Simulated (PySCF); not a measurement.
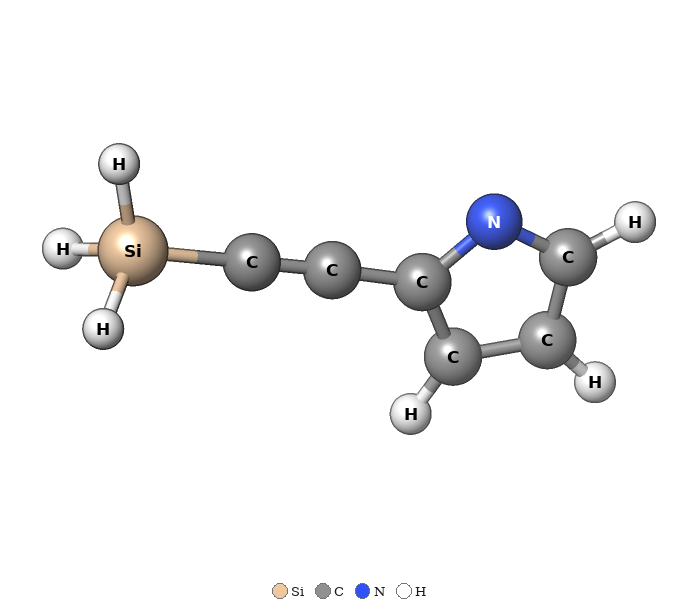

State: charge −1, singlet. The geometry was computed by an optimisation with GFN2-xTB. No frequency run is at hand to confirm it as a minimum. Level of theory: CAM-B3LYP/def2-SVPD, gas phase (PySCF 2.14.0).

**Estimate the mean static polarisability.**

129.7 bohr³.

**Give the HOMO energy (Kohn–Sham orbital) at this level.**

−2.22 eV.

The geometry is semi-empirical. Around Si such bond lengths and angles can be off by a tenth of an ångström or more and by several degrees, and values that hang on the shape move with them.

Run time: the TDDFT CAM-B3LYP/def2-SVPD run behind this (14 atoms in its input) took 40 s of wall time on one thread of Arm Neoverse V1, with a peak memory of 0.96 GiB. The host was shared, so the time is rough.
